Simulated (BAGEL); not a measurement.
# HF/cc-pVDZ (density fitting with qzvpp-jkfit) run of C2HFO2 (SMILES O=C1OC1F)

What is the vertical singlet–triplet gap of C2HFO2 at HF/cc-pVDZ (density fitting with qzvpp-jkfit)? 

The calculation is run with BAGEL 1.2.2.

## Step 1: Starting point

C2HFO2 has 6 atoms, charge 0, and is taken as a singlet. SMILES: `O=C1OC1F`. The shape is that of a PBE0-D4/def2-TZVP optimisation.

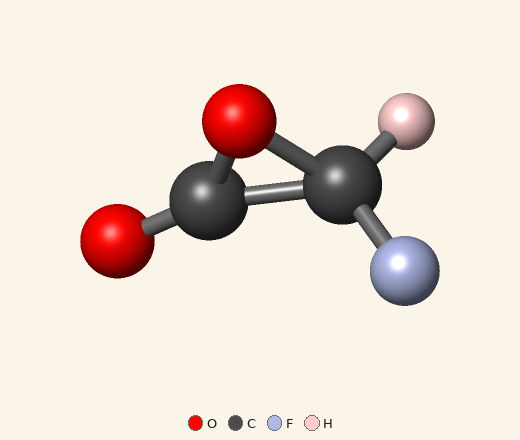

The structure, seen from a chosen angle (oxygen red, carbon dark grey, fluorine light blue, hydrogen pink).

## Step 2: A single-point energy at HF/cc-pVDZ (density fitting with qzvpp-jkfit)

The input, job.json:

```json
{ "bagel" : [

{
  "title" : "molecule",
  "basis" : "cc-pvdz.json",
  "df_basis" : "qzvpp-jkfit",
  "angstrom" : true,
  "geometry" : [
    { "atom" : "O", "xyz" : [   -0.635200,   -1.919200,    0.071700 ] },
    { "atom" : "C", "xyz" : [   -0.117100,   -0.862400,    0.028300 ] },
    { "atom" : "O", "xyz" : [    1.094400,   -0.341000,   -0.198800 ] },
    { "atom" : "C", "xyz" : [   -0.014300,    0.576300,    0.067400 ] },
    { "atom" : "F", "xyz" : [   -0.384000,    1.307800,   -0.981200 ] },
    { "atom" : "H", "xyz" : [    0.098400,    1.174500,    0.966500 ] }
  ]
},
{
  "title" : "hf"
},
{
  "title" : "print",
  "file" : "orbitals.molden",
  "orbitals" : true
}

]}
```

The basis set cc-pVDZ is read from a file made from the Basis Set Exchange's data (not shown).

Launch:

```
$ BAGEL_NUM_THREADS=1 BAGEL job.json > job.out
```

What it wrote:

```text
* using 1 threads per process

  ===============================================================
  ===============================================================

  *** Geometry ***

  { "atom" : "O", "xyz" : [     -1.200354,     -3.626762,      0.135493 ] },
  { "atom" : "C", "xyz" : [     -0.221287,     -1.629700,      0.053479 ] },
  { "atom" : "O", "xyz" : [      2.068116,     -0.644397,     -0.375678 ] },
  { "atom" : "C", "xyz" : [     -0.027023,      1.089049,      0.127368 ] },
  { "atom" : "F", "xyz" : [     -0.725655,      2.471384,     -1.854199 ] },
  { "atom" : "H", "xyz" : [      0.185949,      2.219483,      1.826420 ] },

  Number of auxiliary basis functions:      399

  Since a DF basis is specified, we compute 2- and 3-index integrals:
    o Being stored without compression. Storage requirement is 0.018 GB

  Number of basis functions:       75
  Number of electrons      :       38

    * METHOD: MOLECULE                             0.12

  *** RHF ***

  === Nuclear Repulsion ===
   166.0514333335

      * DIIS with orbital gradients will be used.

  === RHF iteration (cc-pvdz.json) ===
      0       -325.16957896          0.02091874           0.03
      1       -325.30279373          0.01736514           0.03
      2       -325.43427821          0.00174781           0.03
      3       -325.43653321          0.00073488           0.03
      4       -325.43693007          0.00027149           0.03
      5       -325.43702829          0.00013862           0.03
      6       -325.43705681          0.00006203           0.03
      7       -325.43706326          0.00001659           0.03
      8       -325.43706352          0.00000564           0.03
      9       -325.43706355          0.00000200           0.03
     10       -325.43706356          0.00000116           0.03
     11       -325.43706356          0.00000040           0.03
     12       -325.43706356          0.00000023           0.03
     13       -325.43706356          0.00000011           0.03
     14       -325.43706356          0.00000005           0.03
     15       -325.43706356          0.00000002           0.03
     16       -325.43706356          0.00000001           0.03
    * SCF iteration converged.

    * Permanent dipole moment:
           (    0.026898,    -0.942111,    -0.634122) a.u.

    * METHOD: HF                                   0.60

    * METHOD: PRINT                                0.01

  ===============================================================
```

Run time: 0.88 s. Hardware: 1 thread of Arm Neoverse V2, shared host; peak memory 0.088 GiB.

## Step 3: The triplet

The input, input.json:

```json
{ "bagel" : [

{
  "title" : "molecule",
  "basis" : "cc-pvdz.json",
  "df_basis" : "qzvpp-jkfit",
  "angstrom" : true,
  "geometry" : [
    { "atom" : "O", "xyz" : [   -0.635200,   -1.919200,    0.071700 ] },
    { "atom" : "C", "xyz" : [   -0.117100,   -0.862400,    0.028300 ] },
    { "atom" : "O", "xyz" : [    1.094400,   -0.341000,   -0.198800 ] },
    { "atom" : "C", "xyz" : [   -0.014300,    0.576300,    0.067400 ] },
    { "atom" : "F", "xyz" : [   -0.384000,    1.307800,   -0.981200 ] },
    { "atom" : "H", "xyz" : [    0.098400,    1.174500,    0.966500 ] }
  ]
},
{ "title" : "uhf", "charge" : 0, "nopen" : 2 },
{ "title" : "print", "file" : "orbitals.molden", "orbitals" : true }

]}
```

The basis set cc-pVDZ is read from a file made from the Basis Set Exchange's data (not shown).

Launch:

```
$ BAGEL_NUM_THREADS=1 BAGEL input.json > input.out
```

What it wrote:

```text
* using 1 threads per process

  ===============================================================
  ===============================================================

  *** Geometry ***

  { "atom" : "O", "xyz" : [     -1.200354,     -3.626762,      0.135493 ] },
  { "atom" : "C", "xyz" : [     -0.221287,     -1.629700,      0.053479 ] },
  { "atom" : "O", "xyz" : [      2.068116,     -0.644397,     -0.375678 ] },
  { "atom" : "C", "xyz" : [     -0.027023,      1.089049,      0.127368 ] },
  { "atom" : "F", "xyz" : [     -0.725655,      2.471384,     -1.854199 ] },
  { "atom" : "H", "xyz" : [      0.185949,      2.219483,      1.826420 ] },

  Number of auxiliary basis functions:      399

  Since a DF basis is specified, we compute 2- and 3-index integrals:
    o Being stored without compression. Storage requirement is 0.018 GB

  Number of basis functions:       75
  Number of electrons      :       38

    * METHOD: MOLECULE                             0.12

  *** Open-shell HF ***

  === Nuclear Repulsion ===
   166.0514333335

      * DIIS with orbital gradients will be used.

  === UHF iteration (cc-pvdz.json) ===
      0       -324.94185402          0.03991112           0.06
      1       -325.08007274          0.03552591           0.06
      2       -325.15156576          0.02659857           0.06
      3       -325.24447274          0.00284963           0.06
      4       -325.25182195          0.00234702           0.06
      5       -325.25699829          0.00215216           0.06
      6       -325.26436654          0.00159753           0.06
      7       -325.26975568          0.00077674           0.06
      8       -325.26999067          0.00063410           0.06
      9       -325.27043302          0.00027077           0.06
[... 27 lines of this table left out ...]
     37       -325.27064384          0.00000004           0.06
     38       -325.27064384          0.00000002           0.06
     39       -325.27064384          0.00000001           0.06
     40       -325.27064384          0.00000001           0.06
    * SCF iteration converged.

    * S^2 (UHF) is 2.0251

    * Permanent dipole moment:
           (    0.270847,    -0.323892,    -0.652346) a.u.

    * METHOD: UHF                                  2.57

    * METHOD: PRINT                                0.01

  ===============================================================
```

Run time: 2.9 s. Hardware: 1 thread of Arm Neoverse V2, shared host; peak memory 0.088 GiB.

## Step 4: Results

At HF/cc-pVDZ (density fitting with qzvpp-jkfit):

```
                                        quantity          value
                           singlet: total energy  -325.43706 Eh
                          singlet: dipole moment         2.89 D
                            singlet: HOMO energy      -12.44 eV
                            singlet: LUMO energy        3.86 eV
                          singlet: HOMO–LUMO gap       16.30 eV
                           triplet: total energy  -325.27064 Eh
                          triplet: dipole moment         1.98 D
                                   triplet: ⟨S²⟩          2.025
vertical energy of the triplet above the singlet       4.529 eV
```

At this shape the triplet lies 4.53 eV (104 kcal/mol) above the singlet.
